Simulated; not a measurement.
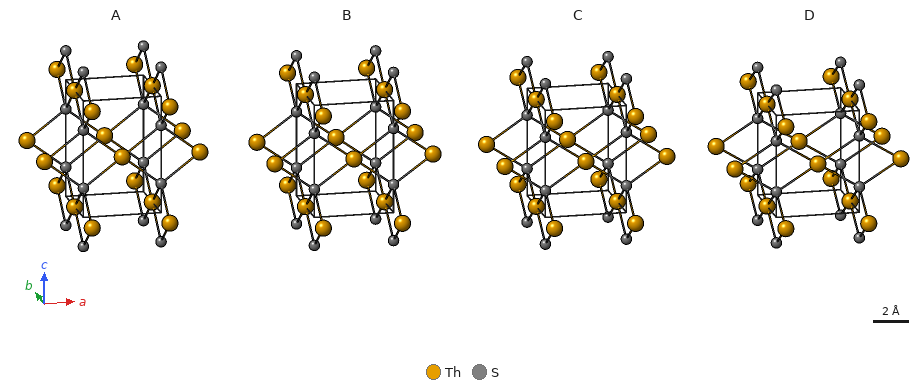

4 geometries from one relaxation of a crystal of ThS (built on the PtS type) (coarse preliminary run), in shuffled order. The picture is a ball-and-stick view of the cell of the calculation, seen slightly off an axis.

These are results of DFT LDA, scalar-relativistic, plane waves, PAW, not measurements. Set-up: plane-wave cutoff 420 eV; k-point mesh 4 × 4 × 4; occupations gaussian; smearing width 0.05 eV; no spin polarisation; cell relaxed at fixed volume; force threshold 0.04 eV/Å; at most 40 steps.

**Order the frames from highest to lowest energy.**

D, C, B, A. They are steps 0, 1, 2, 4, at +0.590 eV per cell of the calculation, +0.239 eV per cell of the calculation, +58.6 meV per cell of the calculation relative to the last. The atoms keep their places relative to the cell (all moves are under 0.005 Å). The drawn cell changes at constant volume: a = b 4.869 → 4.558 Å (−6.4 %), c 6.063 → 6.921 Å (+14.2 %). Near-neighbour distances that change, for instance: S–Th 2.868 → 2.861 Å. Bond angles that change, for instance: S–Th–S 63.8° → 74.4°, S–Th–S 116.2° → 105.6°, Th–S–Th 116.2° → 105.6°. The space group stays P4_2/mmc (No. 131). Over 3 accepted moves (4 points after the start) the energy falls by 0.590 eV per cell of the calculation. All forces vanish by symmetry, so only the cell relaxes. The pressure goes from −8.59 to −8.99 GPa. At 1 point the geometry stayed and the basis and grid were re-selected for the new cell (energy shift of 6.5 meV per cell of the calculation at most each time).

The LDA fixed-volume relaxation behind this (4 atoms in its input) needed 13 s (wall time) on 4 threads of Arm Neoverse N1, with a peak memory of 0.46 GiB. Launch command: `dft run input.yaml --threads 4 --pin off --max-ram 4096MiB --backend cpu --events-out ev --progress --plain --runs-dir out`. The host was shared, and the program was a development build.
